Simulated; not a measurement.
```
CELL_PARAMETERS angstrom
3.27185 0.00000 0.00000
-1.63593 2.83351 0.00000
0.00000 0.00000 17.50000
ATOMIC_POSITIONS crystal
Zn 0.33333 0.66667 0.25714
O 0.66667 0.33333 0.25714
Zn 0.33333 0.66667 0.52571
O 0.00000 0.00000 0.52571
```

A point of a scan over the structure, not its minimum; PAW files of the earlier set (soft_1).

Theory: DFT PBE+D3(BJ), scalar-relativistic, plane waves, PAW.

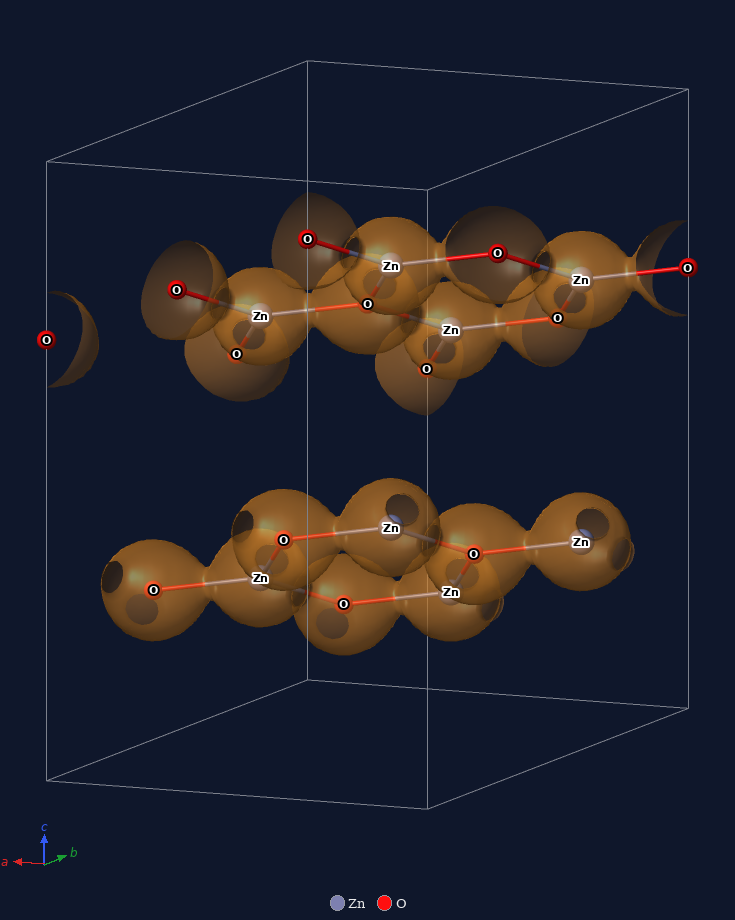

ZnO (slab). Isosurface of the valence charge density (pseudo) at 0.6 e/Å³ (orange), seen at an oblique angle. Sticks mark near contacts.

Core electrons are frozen (PAW), and the valence fields are smoothed inside the atomic spheres.

Question: What does this surface tell about the bonding?

Answer: At this value the density is joined into sheets; it holds about 80 % of the electrons treated as valence. It bridges the sampled Zn–O (1.89 Å) contacts, where the density stays above the isovalue. On the grid the lowest density along these lines, outside the cores, is 0.71 e/Å³ (Zn–O, 1.89 Å).

Question: Does the calculation give a band gap?

Answer: It is gapped, with a Kohn–Sham gap of 1.4 eV on the k-point mesh, an upper bound to the gap of this method.

Run time: the PBE+D3(BJ) single point behind this (4 atoms in its input) took 4.4 s of wall time on one thread of Arm Neoverse V2, with a peak memory of 0.34 GiB. Command: `dft run input.yaml --threads 1 --pin off --max-ram 3072MiB --backend cpu --events-out ev --progress --plain --runs-dir out`. The host was shared, so the time is rough. The program was a development build.
